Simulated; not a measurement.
# Band gap in an electric field: 2H-WS₂ bilayer, AA

Runs of 2H-WS₂ bilayer, AA, by r²SCAN; each point is a run of its own. Spin–orbit coupling is left out.

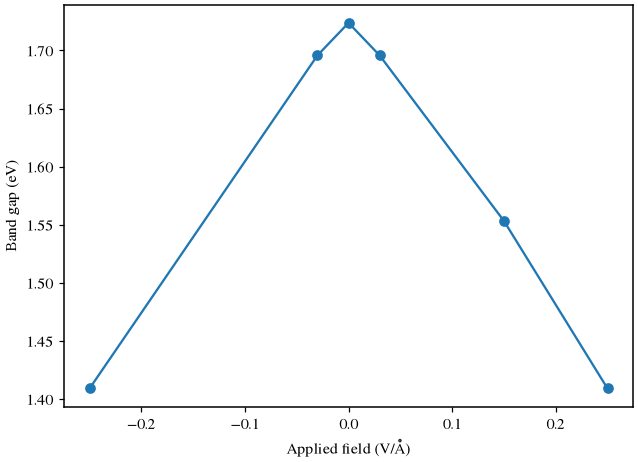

Without a field the gap is 1.72 eV; at -0.25 V/Å it is 1.41 eV.

Values given without a source come from calculations.

Wall times in the study that this comes from, which may hold more runs than are used here (r2SCAN-D4, WS2, 6 atoms, k-mesh 18×18×1, cutoff 500 eV), all on 4 threads of Arm Neoverse V1, shared host:

| run | runs | wall time |
| --- | --- | --- |
| SCF, bands and DOS | 2 | 45 to 49 s each |
| SCF and bands | 4 | 34 to 37 s each |
